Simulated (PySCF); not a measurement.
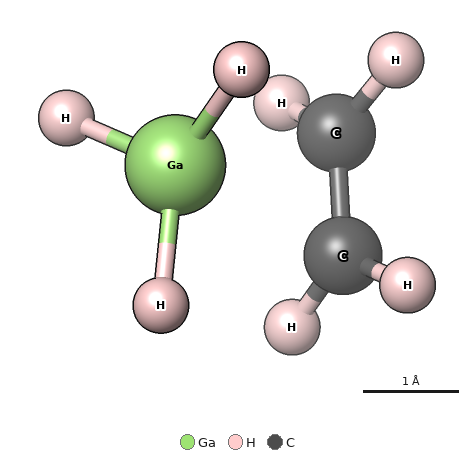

*The input geometry (ball-and-stick view, seen at a tilt). Sticks mark near contacts.*

Bond lengths as drawn: C–C 1.34 Å, C–H 1.07 to 1.10 Å and Ga–H 1.53 to 1.57 Å.

**Run report: C2H7Ga, geometry relaxation**

C2H7Ga, computed with PBE0-D3(BJ)/def2-TZVPD geometry optimisation, gas phase (PySCF 2.14.0).

**Log**
```
step   0  E = -2004.89176554  max force = 0.016664
step   1  E = -2004.89411369  max force = 0.006854
step   2  E = -2004.89148812  max force = 0.016811
step   3  E = -2004.89395610  max force = 0.005539
step   4  E = -2004.89458211  max force = 0.002741
step   5  E = -2004.89470584  max force = 0.002129
step   6  E = -2004.89475511  max force = 0.000817
step   7  E = -2004.89476984  max force = 0.000282
optimisation converged
```

**Trajectory as extended XYZ (Å, eV, eV/Å), 8 frames, from step=0 to step=7**
```
10
Properties=species:S:1:pos:R:3:forces:R:3 step=0 energy=-54555.88376
Ga   -0.1144   -0.4304    0.1580   -0.3772   0.3808   0.0633
H    -1.6577   -0.4389   -0.1309   -0.1236  -0.2164   0.0251
H     0.7654   -0.0732   -1.0442    0.4344  -0.0293  -0.5202
H     0.3367    0.0158    1.5671    0.1143  -0.0287   0.4328
C    -0.3838   -2.8738    0.2577    0.2406  -0.0523   0.6184
C     0.9306   -2.6703    0.4165    0.2191  -0.1878   0.8569
H    -1.0383   -2.9207    1.1215   -0.0923   0.0465  -0.1012
H    -0.7986   -3.0875   -0.7036   -0.2955  -0.0607  -0.4714
H     1.3784   -2.5501    1.4177   -0.3121   0.0217  -0.5824
H     1.6147   -2.7344   -0.4087    0.1924   0.1262  -0.3212
10
Properties=species:S:1:pos:R:3:forces:R:3 step=1 energy=-54555.94766
Ga   -0.1345   -0.3160    0.1505   -0.1650  -0.2240   0.0483
H    -1.6761   -0.4810   -0.1293   -0.0110   0.0214   0.0297
H     0.7969   -0.1064   -1.0708    0.1961   0.0964  -0.2363
H     0.3501   -0.0152    1.6003    0.0231   0.1144   0.1687
C    -0.3817   -2.8783    0.2652    0.2199  -0.0750   0.2228
C     0.9311   -2.6744    0.4209    0.0360  -0.2114   0.3524
H    -1.0448   -2.9237    1.1209   -0.0720   0.0660  -0.0324
H    -0.8009   -3.0894   -0.7046   -0.1562   0.0128  -0.1885
H     1.3741   -2.5513    1.4098   -0.1269   0.0700  -0.2093
H     1.6157   -2.7322   -0.4119    0.0559   0.1295  -0.1554
10
Properties=species:S:1:pos:R:3:forces:R:3 step=2 energy=-54555.87621
Ga   -0.0970   -0.4766    0.1637   -0.1451   0.8645  -0.0823
H    -1.6469   -0.4347   -0.1223   -0.0568  -0.3004   0.0160
H     0.7870   -0.0505   -1.0629    0.1416  -0.2608  -0.0751
H     0.3288    0.0499    1.5805    0.0787  -0.2323   0.1411
C    -0.3841   -2.9072    0.2745   -0.2389   0.0493  -0.1171
C     0.9290   -2.7024    0.4244    0.2439   0.1334   0.0571
H    -1.0668   -2.9188    1.1162    0.0239  -0.0781   0.0357
H    -0.8126   -3.0866   -0.7044   -0.0400  -0.0631  -0.0002
H     1.3706   -2.5392    1.4003    0.0046  -0.0544   0.0339
H     1.6040   -2.7050   -0.4235   -0.0119  -0.0580  -0.0092
10
Properties=species:S:1:pos:R:3:forces:R:3 step=3 energy=-54555.94337
Ga   -0.1200   -0.3933    0.1556   -0.1572   0.2848  -0.0044
H    -1.6690   -0.4558   -0.1271   -0.0195  -0.1351   0.0266
H     0.7902   -0.0803   -1.0691    0.1744  -0.0575  -0.1738
H     0.3406    0.0120    1.5924    0.0438  -0.0369   0.1586
C    -0.3815   -2.8809    0.2683   -0.0007  -0.1146   0.0583
C     0.9313   -2.6766    0.4222    0.1623  -0.1810   0.2011
H    -1.0498   -2.9243    1.1201   -0.0418   0.0473  -0.0150
H    -0.8031   -3.0896   -0.7049   -0.0985   0.0181  -0.0796
H     1.3732   -2.5501    1.4069   -0.0645   0.0648  -0.0878
H     1.6154   -2.7292   -0.4143    0.0017   0.1101  -0.0840
10
Properties=species:S:1:pos:R:3:forces:R:3 step=4 energy=-54555.96040
Ga   -0.1239   -0.3577    0.1536   -0.0523   0.0984  -0.0205
H    -1.6720   -0.4705   -0.1247    0.0080  -0.0614   0.0208
H     0.8053   -0.0878   -1.0799    0.0650  -0.0275  -0.0394
H     0.3441    0.0081    1.6052    0.0137  -0.0042   0.0479
C    -0.3828   -2.8892    0.2710    0.0494  -0.0668  -0.0464
C     0.9309   -2.6835    0.4238    0.0148  -0.1409   0.0239
H    -1.0568   -2.9274    1.1190   -0.0076   0.0373   0.0028
H    -0.8085   -3.0920   -0.7051   -0.0356   0.0281   0.0109
H     1.3721   -2.5488    1.4040   -0.0142   0.0554   0.0186
H     1.6131   -2.7243   -0.4178   -0.0412   0.0816  -0.0186
10
Properties=species:S:1:pos:R:3:forces:R:3 step=5 energy=-54555.96377
Ga   -0.1229   -0.3271    0.1525    0.0044  -0.1095  -0.0136
H    -1.6660   -0.4979   -0.1208    0.0052   0.0267   0.0064
H     0.8249   -0.1045   -1.0813    0.0047   0.0295   0.0127
H     0.3499    0.0034    1.6138   -0.0048   0.0416  -0.0053
C    -0.3878   -2.8982    0.2662    0.0212   0.0258   0.0600
C     0.9238   -2.6911    0.4221    0.0247   0.0215  -0.0399
H    -1.0548   -2.9211    1.1203   -0.0445  -0.0248  -0.0193
H    -0.8244   -3.0885   -0.7075   -0.0011   0.0023   0.0133
H     1.3612   -2.5379    1.4023   -0.0158  -0.0121  -0.0125
H     1.6013   -2.7012   -0.4237    0.0061  -0.0011  -0.0017
10
Properties=species:S:1:pos:R:3:forces:R:3 step=6 energy=-54555.96511
Ga   -0.1169   -0.3478    0.1538   -0.0169   0.0282  -0.0146
H    -1.6624   -0.4925   -0.1214    0.0038  -0.0159   0.0048
H     0.8259   -0.0969   -1.0787    0.0132  -0.0157   0.0080
H     0.3473    0.0149    1.6107    0.0042  -0.0039   0.0024
C    -0.3889   -2.9006    0.2715   -0.0098   0.0225  -0.0382
C     0.9238   -2.6923    0.4203   -0.0019   0.0420   0.0359
H    -1.0642   -2.9263    1.1192    0.0177  -0.0173   0.0126
H    -0.8240   -3.0881   -0.7032   -0.0135  -0.0088  -0.0048
H     1.3624   -2.5381    1.3996    0.0095  -0.0166  -0.0060
H     1.5983   -2.6984   -0.4279   -0.0063  -0.0146  -0.0001
10
Properties=species:S:1:pos:R:3:forces:R:3 step=7 energy=-54555.96551
Ga   -0.1173   -0.3461    0.1533   -0.0049   0.0141  -0.0092
H    -1.6620   -0.4962   -0.1222    0.0028  -0.0056   0.0019
H     0.8297   -0.1008   -1.0774    0.0041  -0.0063   0.0090
H     0.3466    0.0150    1.6111   -0.0005   0.0028  -0.0024
C    -0.3906   -2.8958    0.2702   -0.0005  -0.0115   0.0034
C     0.9221   -2.6865    0.4202    0.0096  -0.0105  -0.0145
H    -1.0612   -2.9289    1.1214   -0.0022   0.0013   0.0000
H    -0.8277   -3.0867   -0.7033    0.0002   0.0077   0.0064
H     1.3636   -2.5388    1.3988   -0.0036  -0.0008   0.0062
H     1.5963   -2.6981   -0.4282   -0.0049   0.0088  -0.0007
```

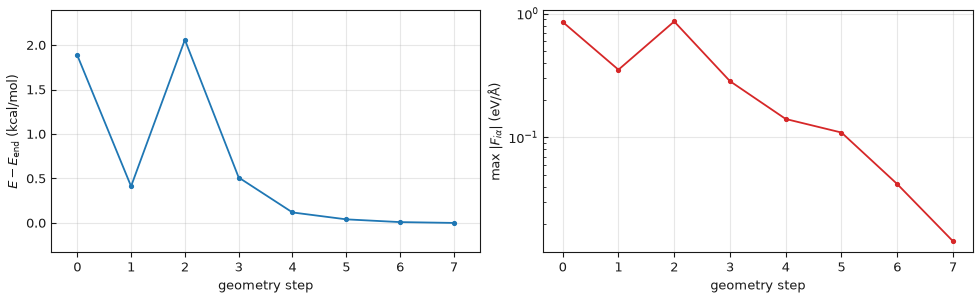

*Progress of the relaxation, step by step (steps are counted from 0).*

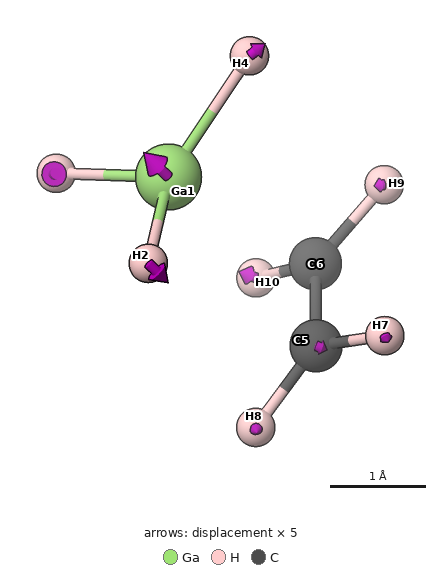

*The starting structure with the displacements as pink arrows, magnified 5 times (ball-and-stick view, seen at a tilt). The two geometries are laid on each other by the best rigid fit.*

The largest move after the best rigid fit is that of Ga1, 0.084 Å. By element the largest moves are Ga 0.084 Å, H 0.076 Å, C 0.027 Å. Among the contacts that change: Ga1–H3 1.532 → 1.572 Å, Ga1–H4 1.545 → 1.572 Å, C6–H9 1.103 → 1.084 Å, C5–H8 1.069 → 1.084 Å. Among the angles that change: H2–Ga1–H3 114.9° → 117.9°, H3–Ga1–H4 118.7° → 120.8°. Over 7 geometry steps the energy falls by 1.89 kcal/mol. Largest force component: 0.86 eV/Å at the start, 0.015 eV/Å at the end. (Atoms are counted from 1 in the order of the input.)

This output came from the following input.

**Input file**
```
{"job": {"xc": "PBE0", "basis": "def2-TZVPD", "d3": "d3bj", "grid": 2, "kind": "geom", "shake": 0.01}, "charge": 0, "multiplicity": 1, "parts": [{"atoms": "0-3", "charge": 0, "multiplicity": 1}, {"atoms": "4-9", "charge": 0, "multiplicity": 1}]}
Ga    -0.114404    -0.430404     0.157973
H     -1.657654    -0.438882    -0.130896
H      0.765384    -0.073213    -1.044254
H      0.336696     0.015796     1.567103
C     -0.383806    -2.873807     0.257744
C      0.930566    -2.670265     0.416538
H     -1.038284    -2.920728     1.121531
H     -0.798618    -3.087536    -0.703557
H      1.378441    -2.550146     1.417718
H      1.614734    -2.734409    -0.408666
```

The first line tells a small driver script what to run in PySCF; the rest is the geometry in Å.

Launch command:
```bash
OMP_NUM_THREADS=1 python <driver script> task.json out
```

**Summary**

| quantity | value |
| --- | --- |
| outcome | converged |
| total energy | −2004.894770 hartree |
| dipole moment | 2.49 D |
| point group | C1 |
| hardware | 1 CPU thread, shared host |
| wall time | 77 s |
| peak memory | 0.83 GiB |

Hardware used: one thread of Intel Xeon 6975P-C. The machine was shared with other jobs.
